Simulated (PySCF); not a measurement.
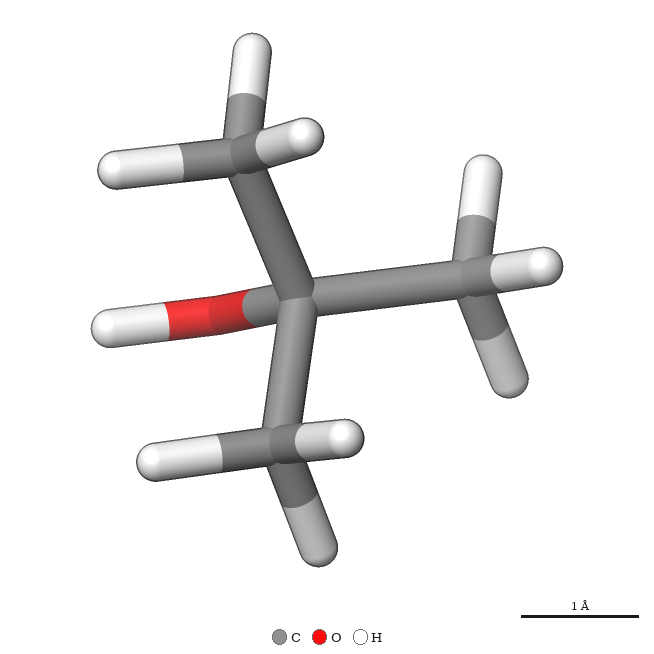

Source: calculation with PySCF.

Rendered structure (stick style). Every bond is drawn as one stick, whatever its order.

Identify the structure.

The molecule is C₄H₁₀O. SMILES: `CC(C)(C)O`. It has no ring. Among its groups: alcohol. Coordination: 4 C tetrahedral; 1 O bent.

Cost: the PBE0-D3(BJ)/def2-SVP geometry optimisation behind this (15 atoms in its input) took 34 s (wall time) on one thread (processor not recorded).
